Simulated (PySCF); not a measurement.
Run report: C7H10, excited-state calculation

System: C7H10.
Method: TDDFT HCTH407/IGLO-II, vertical, gas phase, core orbitals frozen in the response (PySCF 2.14.0).

The geometry comes from this level: GFN2-xTB. It belongs to a series of runs on one base structure; here: HCTH407/IGLO-II; 6 states.

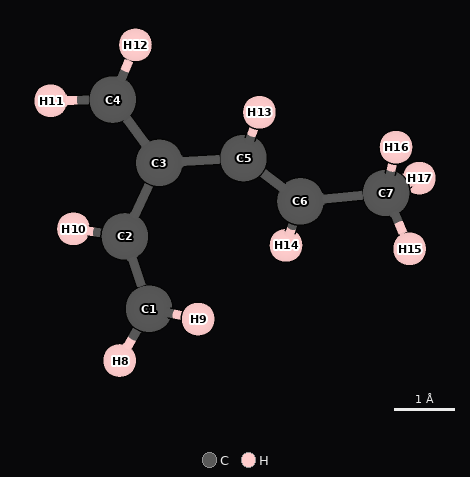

Figure 1. The structure as given in the input (ball-and-stick view, seen at a tilt; atoms are numbered from 1 in the order of the input). Bond lengths as drawn: C–C 1.33 to 1.49 Å and C–H 1.08 to 1.09 Å.

## Input
```
{"job": {"kind": "uv", "xc": "HCTH407", "basis": "IGLO-II", "nstates": 6, "ntriplets": 2, "tda": false}, "charge": 0, "multiplicity": 1}
C     -1.672244    -1.167688     1.316746
C     -1.861932    -0.203963     0.426223
C     -0.900162     0.852006     0.101777
C     -1.345743     2.061740    -0.258028
C      0.536207     0.595396     0.171430
C      1.122142    -0.587768     0.015352
C      2.596527    -0.803894     0.048122
H     -2.437795    -1.893981     1.533209
H     -0.755882    -1.257096     1.875778
H     -2.817875    -0.123513    -0.077041
H     -2.397562     2.278707    -0.337018
H     -0.670956     2.871332    -0.479007
H      1.154129     1.475955     0.300356
H      0.525588    -1.472138    -0.164136
H      2.855786    -1.506479     0.840626
H      3.127809     0.129428     0.218945
H      2.934966    -1.236015    -0.893781
```

The first line tells a small driver script what to run in PySCF; the rest is the geometry in Å.

Launched with:
```bash
OMP_NUM_THREADS=1 python <driver script> task.json out
```

## What the program printed
```
coarse grid: 13808 points
cycle   1  E = -272.6698925220  dE =  5.735e-01  |g| = 6.057e-01  |ddm| = 3.344e+00
cycle   2  E = -272.5905994239  dE =  7.929e-02  |g| = 8.044e-01  |ddm| = 1.383e+00
cycle   3  E = -272.7749016867  dE = -1.843e-01  |g| = 7.429e-02  |ddm| = 9.118e-01
cycle   4  E = -272.7742185591  dE =  6.831e-04  |g| = 9.107e-02  |ddm| = 1.373e-01
cycle   5  E = -272.7764123622  dE = -2.194e-03  |g| = 8.477e-03  |ddm| = 6.454e-02
cycle   6  E = -272.7764189514  dE = -6.589e-06  |g| = 6.522e-03  |ddm| = 1.249e-02
cycle   7  E = -272.7764304698  dE = -1.152e-05  |g| = 2.040e-03  |ddm| = 6.378e-03
cycle   8  E = -272.7764316318  dE = -1.162e-06  |g| = 5.708e-04  |ddm| = 2.209e-03
final grid: 132176 points
cycle   9  E = -272.7596931721  dE = -2.490e-04  |g| = 4.066e-03  |ddm| = 7.114e-02
cycle  10  E = -272.7596838600  dE =  9.312e-06  |g| = 6.748e-03  |ddm| = 9.992e-03
cycle  11  E = -272.7596951380  dE = -1.128e-05  |g| = 2.779e-03  |ddm| = 7.277e-03
cycle  12  E = -272.7596973726  dE = -2.235e-06  |g| = 6.077e-04  |ddm| = 2.608e-03
cycle  13  E = -272.7596974744  dE = -1.018e-07  |g| = 1.700e-04  |ddm| = 6.433e-04
cycle  14  E = -272.7596974802  dE = -5.775e-09  |g| = 8.196e-05  |ddm| = 1.720e-04
cycle  15  E = -272.7596974819  dE = -1.701e-09  |g| = 2.004e-05  |ddm| = 6.940e-05
cycle  16  E = -272.7596974820  dE = -1.019e-10  |g| = 4.953e-06  |ddm| = 2.103e-05
```

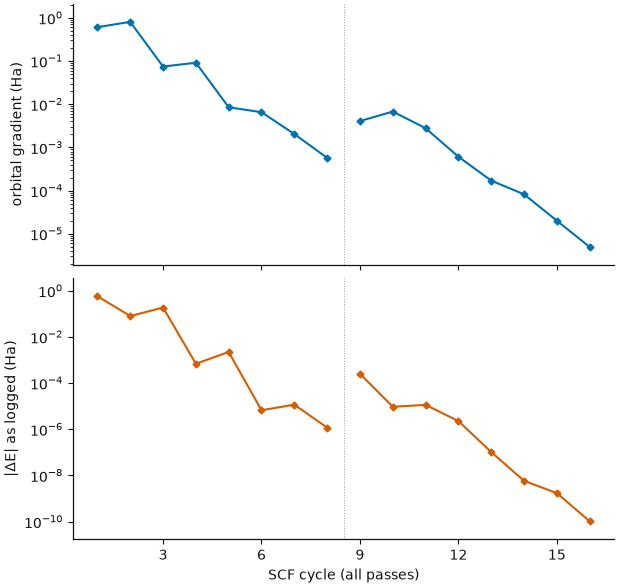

Figure 2. Convergence of the self-consistent field: orbital gradient and size of the energy change against the SCF cycle. The dotted line marks the change from a coarse to the final integration grid. The first 8 cycles use a coarse grid, the final grid takes over at cycle 9, and the field converges after 16 cycles in all.

```
converged SCF energy = -272.7596974820

Static polarisability (au): isotropic 85.623, principal 51.666 86.498 118.703

Singlet excitations
state   eV       nm        f      main configurations
  1   4.4745    277.1   0.05364   H->L+1 0.43, H->L 0.37, H-1->L 0.17
  2   4.8988    253.1   0.18761   H->L 0.47, H->L+1 0.30, H-1->L+1 0.12
  3   5.5581    223.1   0.18467   H-1->L 0.69, H->L+1 0.23
  4   6.1016    203.2   0.00194   H->L+2 1.00
  5   6.3055    196.6   0.03202   H->L+3 0.81, H-1->L+1 0.09
  6   6.3167    196.3   0.04854   H-2->L 0.77, H-1->L+1 0.10

Triplet excitations (Tamm-Dancoff, eV): 2.9499 3.8838
```

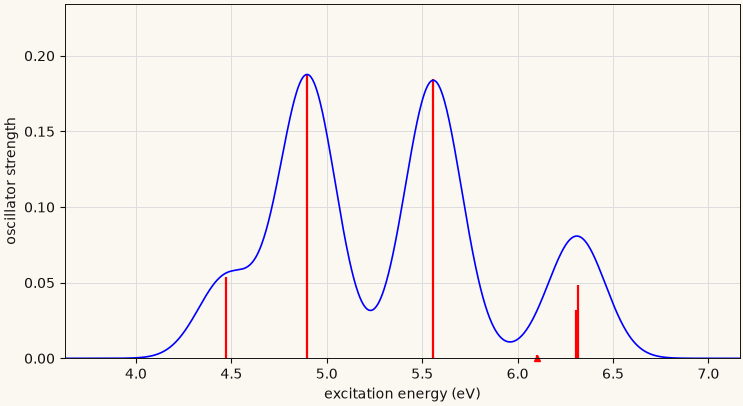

Figure 3. Computed excitations as sticks (degenerate states added up, dark ones marked on the axis), with a Gaussian envelope of 0.35 eV full width at half maximum, scaled to the tallest. Of the 6 states the lowest lies at 4.47 eV (f = 0.054); the strongest line is at 4.90 eV, or 253 nm (f = 0.188).

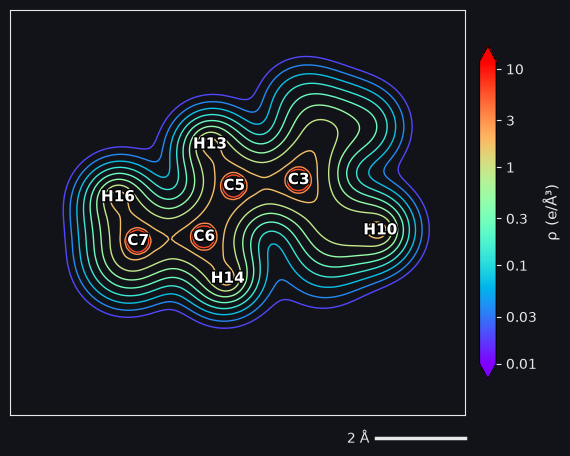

Figure 4. Electron density on the plane of atoms C5, C6 and C7. C–C (1.33 Å): ρ at the midpoint is about 2.3 e/Å³. C–C (1.46 Å): ρ at the midpoint is about 1.8 e/Å³.

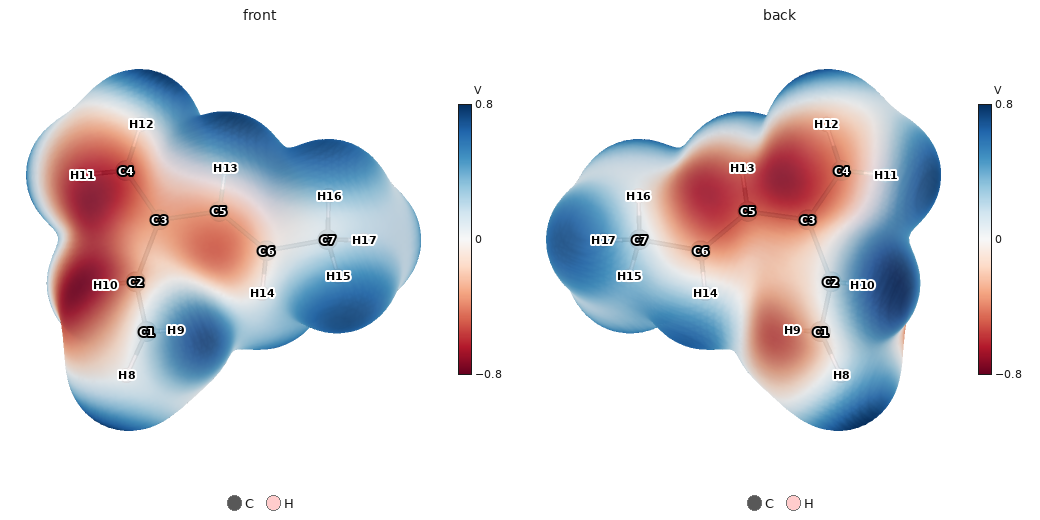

Figure 5. The electrostatic potential painted on the density surface at 0.002 e/bohr³, seen at a tilt and from behind; the colour scale runs from red (negative) to blue (positive).

## Results in brief

| quantity | value |
| --- | --- |
| outcome | converged |
| total energy | −272.759697 hartree |
| HOMO | −5.44 eV |
| LUMO | −1.80 eV |
| dipole moment | 0.65 D |
| mean polarisability | 85.62 a.u. |
| lowest singlet excitation | 4.47 eV |
| hardware | 1 CPU thread, shared host |
| wall time | 43 s |
| peak memory | 0.74 GiB |

Settings chosen away from the usual ones: HCTH407/IGLO-II; 6 states.

Hardware: one thread of Arm Neoverse V1. The machine was shared with other jobs.
